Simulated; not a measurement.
# AlN (model cell, started as CsCl type): following an unstable mode, part 3 of 3

Which phase does AlN (model cell, started as CsCl type) fall into along its unstable mode, and how much energy does it gain?

DFT LDA, scalar-relativistic, plane waves, PAW; PAW set soft_1.

So far. Step 4 (The mode frozen in, largest atomic shift 0.6 Å): The run ends at a pressure of 13.68 GPa, with forces up to 0.77 eV/Å. Step 5 (Energy along the mode, all amplitudes (two of the runs …): The lowest of the steps tried is the last one, at 0.6 Å, 552 meV/atom below the parent; the bottom of the well need not coincide with a step.

The structure was built from a prototype and need not be the compound's stable phase.

## 7. The new phase in its own primitive cell

The relaxed structure is symmetrised, reduced to its primitive cell and relaxed tightly, as its phonons need.

input.yaml

```yaml
crystal:
  lattice:
    - [2.5684569696, -5.2235839004, 0.0]
    - [2.5684569696, 5.2235839004, 0.0]
    - [0.0, 0.0, 3.512295655]
  atoms:
    - { symbol: Al, position: [0.25, 0.25, 0.0] }
    - { symbol: Al, position: [0.75, 0.75, 0.0] }
    - { symbol: Al, position: [0.5, 0.0, 0.0] }
    - { symbol: Al, position: [0.0, 0.5, 0.0] }
    - { symbol: "N", position: [0.8766708075, 0.1233291925, 0.872099888] }
    - { symbol: "N", position: [0.3766708075, 0.6233291925, 0.127900112] }
    - { symbol: "N", position: [0.1233291925, 0.8766708075, 0.127900112] }
    - { symbol: "N", position: [0.6233291925, 0.3766708075, 0.872099888] }
kpoints:
  mp_grid: { grid: [6, 6, 8] }
hamiltonian:
  xc: lda
  pseudopotentials: { kind: paw, paw: { folder: soft_1 }, xc_functional: pbe }
scf:
  occupations: { method: fixed }
output:
  forces: true
  stress: true
  eigenvalues: true
relax:
  adjacent_minimum: "off"
  f_tol: 0.001
  max_steps: 60
  cell: { stress_tol: 0.01 }
```

Started as:

```bash
> dft run input.yaml --threads 4 --pin off --max-ram 10240MiB --backend cpu --events-out ev --progress --plain --runs-dir out
```

Numbers of over 12 decimals in the logs are rounded to 6 here.

The program printed:

```text
[...]
Crystal: 8 atoms, lattice volume = 94.246 Å³
Basis set: ecut = 420 eV, 1859 PW (Γ)
Bands: 24, of which v1, the nominal top of the filled ones, is band 16 counted from 1 (15 counted from 0)
Symmetry: 8 space group operations
[...]
k-points: 65 of 288
[...]
- [2.568475, 5.223637, 0.0]
    - [0.0, 0.0, 3.513254]
  atoms:
    - { symbol: Al, position: [0.25, 0.25, 0] }
    - { symbol: Al, position: [0.750000, 0.750000, 0] }
    - { symbol: Al, position: [0.5, 0.0, 0] }
    - { symbol: Al, position: [0.0, 0.5, 0] }
    - { symbol: N, position: [0.876670, 0.123330, 0.872152] }
    - { symbol: N, position: [0.376670, 0.623330, 0.127848] }
    - { symbol: N, position: [0.123330, 0.876670, 0.127848] }
    - { symbol: N, position: [0.623330, 0.376670, 0.872152] }
[key lines of the parts left out:]
SCF converged after 5 iterations
Free energy (F): -3553.518060 eV
Fermi energy:    6.130280 eV
P = ⅓ Tr σ = 0.0011 GPa (0.011 kbar)
```

Wall time 9.3 s (4 threads of Arm Neoverse V1, shared host); peak memory 0.44 GiB; 36 s of CPU time.

Little changed from the start: no atom moved by 0.005 Å and no cell edge by 0.1 %.

Numbers from this step:

```
pressure           : 0.001072 GPa
gap on the k-mesh  : 1.644 eV
direct gap on mesh : 1.722 eV
```

The largest force component left is 0.51 meV/Å and the pressure is 0.001 GPa, within the tolerances set. The cell now holds 11.78 Å³/atom.

## 8. Modes of the new phase, k-mesh 6×6×8, occupations fixed

A relaxed structure may still be a saddle point, so its zone-centre modes are computed. The response to a homogeneous field gives the Born charges and the dielectric tensor.

input.yaml

```yaml
crystal:
  lattice:
    - [2.5684749261, -5.2236370045, 0.0]
    - [2.5684749261, 5.2236370045, 0.0]
    - [0.0, 0.0, 3.5132538904]
  atoms:
    - { symbol: Al, position: [0.25, 0.25, 0.0] }
    - { symbol: Al, position: [0.75, 0.75, 0.0] }
    - { symbol: Al, position: [0.5, 0.0, 0.0] }
    - { symbol: Al, position: [0.0, 0.5, 0.0] }
    - { symbol: "N", position: [0.8766704672, 0.1233295328, 0.8721519388] }
    - { symbol: "N", position: [0.3766704672, 0.6233295328, 0.1278480612] }
    - { symbol: "N", position: [0.1233295328, 0.8766704672, 0.1278480612] }
    - { symbol: "N", position: [0.6233295328, 0.3766704672, 0.8721519388] }
kpoints:
  mp_grid: { grid: [6, 6, 8] }
hamiltonian:
  xc: lda
  pseudopotentials: { kind: paw, paw: { folder: soft_1 }, xc_functional: pbe }
scf:
  occupations: { method: fixed }
output:
  eigenvalues: true
phonons:
  method: dfpt
  dielectric: true
  rigid_motions: translations
```

The program printed:

```text
[...]
Crystal: 8 atoms, lattice volume = 94.273 Å³
Basis set: ecut = 420 eV, 1859 PW (Γ), exchange–correlation on 80×80×48 points (8 copies of the dense FFT grid, shifted against one another)
Bands: 24, of which v1, the nominal top of the filled ones, is band 16 counted from 1 (15 counted from 0)
Symmetry: 8 space group operations
k-points: 148 of 288 (irreducible under 1 space group operation, time reversal used)
[...]
SCF iter   1: F=—  HF=-3561.458098 eV  |F-HF|=—  |Δ(HF+E_count)|=         —  Δρ=1.35e-1  dr2=2.37e1  ethr=3.10e-3  ⟨swp⟩=4.9  Hψ=14997  notcnv=0  defer=820
[...]
SCF iter   9: F=-3553.518061 eV  HF=-3553.518061 eV  |F-HF|=4.55e-13  |Δ(HF+E_count)|=  1.27e-10  Δρ=2.09e-7  dr2=4.02e-11  ethr=1.00e-12  ⟨swp⟩=14.2  Hψ=26337  notcnv=0
SCF 1 converged in 9 iterations: F = -3553.518061 eV  dr2 = 4.02e-11
[...]
NSCF: frozen V_eff on 2 k-points
DFPT response loops at Γ: preconditioner auto → Resta (q_TF=auto, 2.279 Å⁻¹)  ε∞=6.0 (no band partly filled); β = 1.00, the filter's whole step (`scf.mixing.beta` (0.50) is not read by the response loops at its default; to damp them type it under 1.00, their step now; it binds the ground state too); Broyden in place of MSR1
── the response to a field inside a basis, on 6×6×8 k-points: an SCF that follows is theirs, and a resumed run solves both again ──
Bands: 17, of which v1, the nominal top of the filled ones, is band 16 counted from 1 (15 counted from 0)
k-points: 48 of 288
[...]
Eigensolver: Dense (48 Hₖ)
SCF iter   1: F=—  HF=-3553.511609 eV  |F-HF|=—  |Δ(HF+E_count)|=         —  Δρ=1.80e-4  dr2=6.17e-6  ethr=1.00e-1
[...]
SCF iter   4: F=-3553.511608 eV  HF=-3553.511608 eV  |F-HF|=8.46e-10  |Δ(HF+E_count)|=   1.21e-8  Δρ=1.82e-6  dr2=2.11e-9  ethr=3.56e-10
SCF 1 converged in 4 iterations: F = -3553.511608 eV  dr2 = 2.11e-9
[...]
SCF converged after 9 iterations
Free energy (F): -3553.518061 eV
[...]
Internal energy: -3553.518061 eV  (E = F + TS)
E sigma→0 (E₀):  -3553.518061 eV
Fermi energy:    6.130278 eV
[...]
--- Band table (eV; the first three rows and the last of 148) ---
  k-point 0: bands = [... 12 lower, 5.0925, 5.3709, 5.5583, 6.0515, 7.7738, 11.0698, 11.4125, 11.6865, ... 4 higher]
  k-point 1: bands = [... 12 lower, 5.0390, 5.2360, 5.2842, 5.9778, 8.3473, 10.6552, 11.0210, 11.3687, ... 4 higher]
  k-point 2: bands = [... 12 lower, 4.6805, 4.8403, 5.0535, 5.8476, 9.4168, 9.7156, 10.8529, 11.2169, ... 4 higher]
  k-point 147: bands = [... 12 lower, 4.1140, 5.1071, 5.3605, 5.6698, 10.1934, 10.4323, 11.6503, 11.6799, ... 4 higher]
--- Phonons (Γ-DFPT): 9 representative perturbations + reference, on 148 of 288 k-points (Σ response iterations 27) ---
  k mesh reduced under 1 symmetry operation, with k and −k counted as one. Each operation leaves every solved perturbation unchanged. A smaller set is not considered because the run solves the response to a homogeneous field
  ASR residual: 5.440e-5 → 0.000e0 eV/Å²; symmetrization residual: 1.997e-6 eV/Å²
  ASR residual per site (eV/Å²): 4.81e-5 4.81e-5 3.32e-5 3.32e-5 5.44e-5 5.44e-5 5.44e-5 5.44e-5
  Γ frequencies (cm⁻¹): 0.00 0.00 0.00 115.50 121.34 192.47 209.82 263.80 328.58 382.97 415.76 420.63 435.49 500.37 592.89 607.94 679.41 689.99 717.49 719.95 750.98 809.68 825.06 846.56
  ε∞ (high-frequency dielectric tensor):
        5.220806     0.000000    -0.000000
        0.000000     5.414336    -0.000000
       -0.000000    -0.000000     4.563047
  ε⁰ (static dielectric tensor: ions relaxed, cell fixed):
       10.288456    -0.000000    -0.000000
       -0.000000    10.431929     0.000000
       -0.000000     0.000000     8.013968
  ε⁰ − ε∞ (ionic part):
        5.067650    -0.000000    -0.000000
       -0.000000     5.017592     0.000000
       -0.000000     0.000000     3.450921
  softest optical mode at Γ: 115.50 cm⁻¹; the repairs (sum rule, projections) moved no ω² at Γ by more than (1.46 cm⁻¹)²
  Born effective charges Z* (e; rows j = field, columns β = displacement):
    site 0:
         3.10335    0.00000    0.00000
        -0.00000    3.23116   -0.00000
        -0.00000   -0.00000    1.65521
    site 1:
         3.10335    0.00000    0.00000
        -0.00000    3.23116   -0.00000
        -0.00000   -0.00000    1.65521
    site 2:
         3.08576    0.00000   -0.35344
        -0.00000    3.21186   -0.00000
        -0.69207   -0.00000    1.69389
    site 3:
         3.08576    0.00000    0.35344
        -0.00000    3.21186   -0.00000
         0.69207   -0.00000    1.69389
    site 4:
        -3.09456   -0.00000    0.00000
         0.00000   -3.22151    0.00801
         0.00000    0.03596   -1.67455
    site 5:
        -3.09456   -0.00000    0.00000
        -0.00000   -3.22151   -0.00801
         0.00000   -0.03596   -1.67455
    site 6:
        -3.09456   -0.00000    0.00000
         0.00000   -3.22151    0.00801
         0.00000    0.03596   -1.67455
    site 7:
        -3.09456   -0.00000    0.00000
        -0.00000   -3.22151   -0.00801
         0.00000   -0.03596   -1.67455
  Z* charge neutrality: 1.668e-3 e pre-enforcement
  solved inside a basis spanned on kpoints, on 6×6×8 k-points, its susceptibility summed on 8×8×12: ε∞ is read to err by 1.9e-2, Z* by 1.7e-2 e (field_mesh: kpoints solves on kpoints); Z* is corrected for what the basis lacks
  optical modes at Γ without the LO–TO term, one row a degenerate level:
      ω (cm⁻¹)  modes    IR ((D/Å)²/amu)
        115.50      1             0.2818
        121.34      1             0.0000
        192.47      1             0.0521
        209.82      1             0.0000
        263.80      1             0.0488
        328.58      1             0.0000
        382.97      1             0.3588
[...]
optical modes at Γ + LO–TO along q̂ = [1.0000, 0.0000, 0.0000]:
      ω (cm⁻¹)  modes    IR ((D/Å)²/amu)
[...]
optical modes at Γ + LO–TO along q̂ = [0.0000, 1.0000, 0.0000]:
      ω (cm⁻¹)  modes    IR ((D/Å)²/amu)
[...]
optical modes at Γ + LO–TO along q̂ = [0.0000, 0.0000, 1.0000]:
      ω (cm⁻¹)  modes    IR ((D/Å)²/amu)
[...]
500.37      1             0.0000
        516.99      1            12.9117
        592.89      1             0.0000
        646.73      1            15.9568
        679.41      1            86.6565
        689.99      1            95.4183
        717.49      1            17.1657
        719.95      1             0.0000
        751.00      1             0.0118
        809.68      1             0.0000
        825.06      1             0.0000
        846.56      1             0.0000
```

It took 2.1 min on 4 threads; peak memory 1.6 GiB; 8.2 min of CPU time.

Numbers from this step:

* sum-rule residual before enforcement: 5.44e-5 eV/Å²
* miss of the charge sum rule: 0.001668 e
* estimated error of the dielectric tensor: 0.01880
* estimated error of the Born charges: 0.01703 e
* point group: mmm
* highest optical mode at the zone centre (no LO-TO term): 846.6 cm⁻¹
* lowest optical zone-centre mode: 115.5 cm⁻¹
* mean high-frequency dielectric constant: 5.066
* largest Born charge (third of the trace): 2.664 e
* mean static dielectric constant: 9.578
* top of the zone-centre spectrum with the field: 951.5 cm⁻¹

Patterns of degenerate modes are one choice out of their space. The modes at Γ (shares of kinetic energy by element, %):

| mode | frequency (cm⁻¹) | symmetry | Al % | N % |
| --- | --- | --- | --- | --- |
| 1 | 0.0 | acoustic | 66 | 34 |
| 2 | 0.0 | acoustic | 66 | 34 |
| 3 | 0.0 | acoustic | 66 | 34 |
| 4 | 115.5 | B3u | 99 | 1 |
| 5 | 121.3 | B1g | 94 | 6 |
| 6 | 192.5 | B1u | 98 | 2 |
| 7 | 209.8 | B3g | 1 | 99 |
| 8 | 263.8 | B2u | 1 | 99 |
| 9 | 328.6 | Ag | 0 | 100 |
| 10 | 383.0 | B3u | 100 | 0 |
| 11 | 415.8 | B1u | 38 | 62 |
| 12 | 420.6 | Au | 95 | 5 |
| 13 | 435.5 | B2g | 91 | 9 |
| 14 | 500.4 | B1g | 6 | 94 |
| 15 | 592.9 | B3g | 75 | 25 |
| 16 | 607.9 | B1u | 89 | 11 |
| 17 | 679.4 | B2u | 45 | 55 |
| 18 | 690.0 | B3u | 35 | 65 |
| 19 | 717.5 | B2u | 88 | 12 |
| 20 | 720.0 | B3g | 24 | 76 |
| 21 | 751.0 | B1u | 10 | 90 |
| 22 | 809.7 | Au | 5 | 95 |
| 23 | 825.1 | B2g | 9 | 91 |
| 24 | 846.6 | Ag | 0 | 100 |

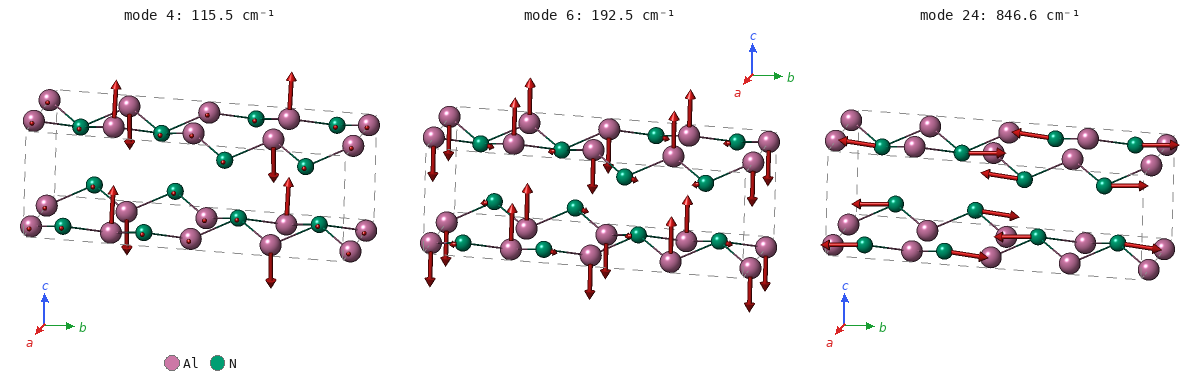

Displacement patterns of modes 4, 6 and 24 at Γ; arrows are exaggerated. Some periodic images of atoms are drawn too.

Optical modes at the zone centre, without and with the macroscopic field of the longitudinal modes; each column is sorted by frequency, so a row need not hold one and the same mode. Modes with and without the field, by row:

| rank among optical modes | no field (cm⁻¹) | q along (1, 0, 0) (cm⁻¹) | q along (0, 1, 0) (cm⁻¹) | q along (0, 0, 1) (cm⁻¹) |
| --- | --- | --- | --- | --- |
| 1 | 115.5 | 118.2 | 115.5 | 115.5 |
| 2 | 121.3 | 121.3 | 121.3 | 121.3 |
| 3 | 192.5 | 192.5 | 192.5 | 192.8 |
| 4 | 209.8 | 209.8 | 209.8 | 209.8 |
| 5 | 263.8 | 263.8 | 264 | 263.8 |
| 6 | 328.6 | 328.6 | 328.6 | 328.6 |
| 7 | 383 | 383.9 | 383 | 383 |
| 8 | 415.8 | 415.8 | 415.8 | 420.6 |
| 9 | 420.6 | 420.6 | 420.6 | 435.5 |
| 10 | 435.5 | 435.5 | 435.5 | 500.4 |
| 11 | 500.4 | 500.4 | 500.4 | 517 |
| 12 | 592.9 | 592.9 | 592.9 | 592.9 |
| 13 | 607.9 | 607.9 | 607.9 | 646.7 |
| 14 | 679.4 | 679.4 | 690 | 679.4 |
| 15 | 690 | 717.5 | 710.6 | 690 |
| 16 | 717.5 | 720 | 720 | 717.5 |
| 17 | 720 | 751 | 751 | 720 |
| 18 | 751 | 809.7 | 809.7 | 751 |
| 19 | 809.7 | 825.1 | 825.1 | 809.7 |
| 20 | 825.1 | 846.6 | 846.6 | 825.1 |
| 21 | 846.6 | 943.9 | 951.5 | 846.6 |

Born charge (rows field, columns displacement) (e), principal values of the symmetric part by kind of site:

| atom | atoms with these values | low | middle | high | mean |
| --- | --- | --- | --- | --- | --- |
| Al1 | 2 | 1.66 | 3.10 | 3.23 | 2.66 |
| Al3 | 2 | 1.52 | 3.21 | 3.26 | 2.66 |
| N5 | 4 | -3.22 | -3.09 | -1.67 | -2.66 |

In full for Al3:

```
 3.09  0.00 -0.35
 0.00  3.21  0.00
-0.69  0.00  1.69
```

High-frequency dielectric tensor:

```
5.22 0.00 0.00
0.00 5.41 0.00
0.00 0.00 4.56
```

Static dielectric tensor (ions relaxed, fixed cell):

```
10.29  0.00  0.00
 0.00 10.43  0.00
 0.00  0.00  8.01
```

Transverse modes. Lines of the infrared spectrum (strongest = 100):

| position (cm⁻¹) | label | relative intensity |
| --- | --- | --- |
| 116 | B3u | 0.3 |
| 121 | B1g | 0.0 |
| 192 | B1u | 0.1 |
| 210 | B3g | 0.0 |
| 264 | B2u | 0.1 |
| 329 | Ag | 0.0 |
| 383 | B3u | 0.4 |
| 416 | B1u | 25 |
| 421 | Au | 0.0 |
| 436 | B2g | 0.0 |
| 500 | B1g | 0.0 |
| 593 | B3g | 0.0 |
| 608 | B1u | 5.3 |
| 679 | B2u | 91 |
| 690 | B3u | 100 |
| 718 | B2u | 18 |
| 720 | B3g | 0.0 |
| 751 | B1u | 0.0 |
| 810 | Au | 0.0 |
| 825 | B2g | 0.0 |
| 847 | Ag | 0.0 |

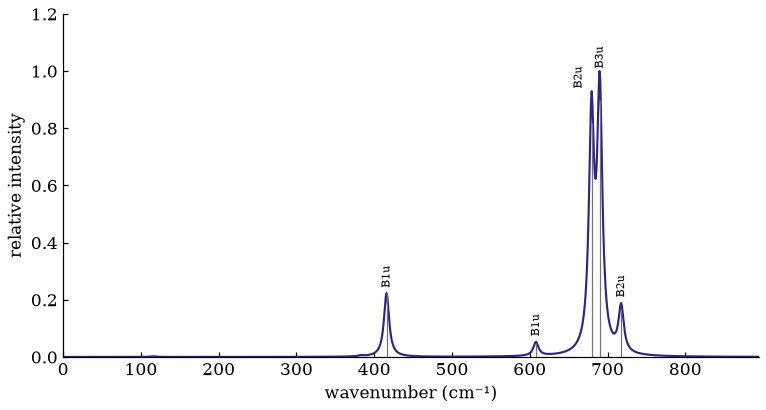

The infrared spectrum, broadened with Lorentzians of width 8 cm⁻¹; bars mark the lines.

Before it was imposed, the acoustic sum rule was missed by 5.4e-5 eV/Å² and the charge sum rule by 0.0017 e. Small misses are needed for a sound result but don't prove that mesh and cutoff are converged. The lowest optical mode is real, 116 cm⁻¹.

## 9. The phases reached

The phases reached along the modes that were followed are set side by side.

Energies are those of the first relaxation, on the mesh of the frozen mode; space group, volume and gap are those of the last relaxation. Phases, by row:

| mode frozen in | space group | energy from parent (meV/atom) | volume (Å³/atom) | gap on mesh (eV) | lowest zone-centre optical mode (cm⁻¹) | largest shift (Å) |
| --- | --- | --- | --- | --- | --- | --- |
| parent | Pm-3m | 0 | 8.485 | 0 | – | – |
| q = (0, -0.5, -0.5), 1120i cm⁻¹ | P4/nmm | -1120 | 11.23 | 3.415 | 20.7 | 1.171 |
| q = (0, 0.25, -0.5), 707i cm⁻¹ | Cmme | -967 | 11.78 | 1.644 | 115.5 | 1.307 |

## 10. Outcome

| Quantity | Value |
| --- | --- |
| unstable mode of the parent | q = (0, 0.25, -0.5), 707i cm⁻¹ |
| depth at the lowest point sampled | 552 meV/atom |
| largest atomic shift at that point | 0.6 Å |
| space group reached (within 0.01 Å) | Cmme |
| energy gained over the parent (first relaxation, on the mesh of the frozen mode) | 967 meV/atom |
| volume per atom, phase reached | 11.8 Å³ |
| gap on the k-mesh, phase reached | 1.64 eV |
| lowest optical zone-centre mode, phase reached | 116 cm⁻¹ |
| highest optical mode at the zone centre (no LO-TO term), phase reached | 847 cm⁻¹ |

In words: Along this mode the structure falls into Cmme, 967 meV/atom below the parent. At the parent's cell the well is 552.1 meV/atom deep on the steps tried, with its lowest point at a shift of 0.6 Å. That is the last step tried, so the steps alone don't bracket the bottom of the well. Relaxing atoms and cell changes the gain by +414.87 meV/atom against the lowest step (energies at zero smearing). The new phase has no imaginary mode at the zone centre of its cell; other wavevectors were not checked. Of the 2 patterns followed to their end from this parent, this one ends 153 meV/atom above the lowest, P4/nmm. Each path keeps the symmetry of its pattern, so a lower phase may lie along a pattern not tried. With no gap, or one that is small against the smearing, the frequencies hang on the k mesh and the smearing, most of all near Kohn anomalies. The PAW files were made for PBE and serve the other functionals too. The starting cell was built on a prototype and not taken from a measurement, so the phase need not exist.

[Logs are printed without paths, hosts, clocks, repeated set-up lines and the standing remarks that a program may print on its own settings, such as how far it seeks lower states.]

[Hosts, paths, dates, database ids (printed as entryN), source tags and the programs' standing remarks are cut or masked in the printed files.]
